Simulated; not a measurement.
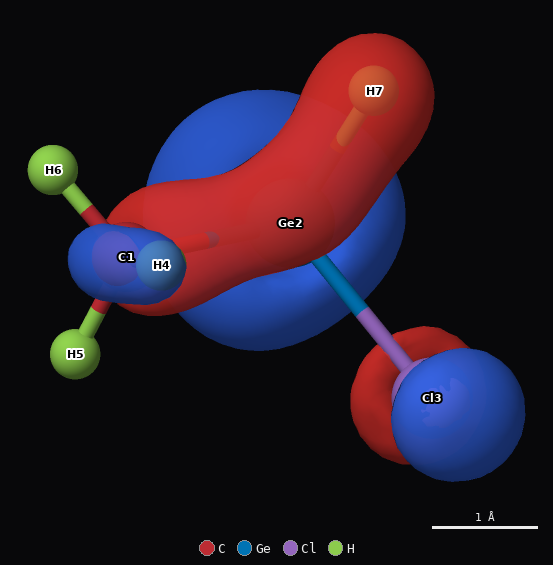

Figure. CH4ClGe (SMILES [CH3][GeH][Cl]) (doublet). The HOMO (α) at ±0.15 Å⁻³ᐟ² (blue and red are the two phases), seen at an oblique angle.

Geometry: PBE0-D4/def2-TZVP.

All numbers below come from UKS PBE0-D4/def2-TZVPP.

```yaml
atoms:
  - { symbol: C, position_ang: [-0.7331, 0.4384, -0.2619] }
  - { symbol: Ge, position_ang: [0.7054, -0.8855, -0.1831] }
  - { symbol: Cl, position_ang: [1.0170, -1.3617, 1.9095] }
  - { symbol: H, position_ang: [-0.4334, 1.3145, 0.3173] }
  - { symbol: H, position_ang: [-1.6462, 0.0214, 0.1608] }
  - { symbol: H, position_ang: [-0.9099, 0.7294, -1.2982] }
  - { symbol: H, position_ang: [2.0614, -0.3245, -0.6901] }
```

Question: What is the character of this orbital?

Answer: It lies mainly on Ge2 (about 65 %), Cl3 (about 15 %), C1 (about 10 %) and H7 (about 10 %). Its energy is −6.28 eV.

Timing: a run of the PBE0-D4/def2-TZVPP single point behind this (7 atoms in its input) took 3.2 s on 4 threads (processor not recorded). The program was a development build.
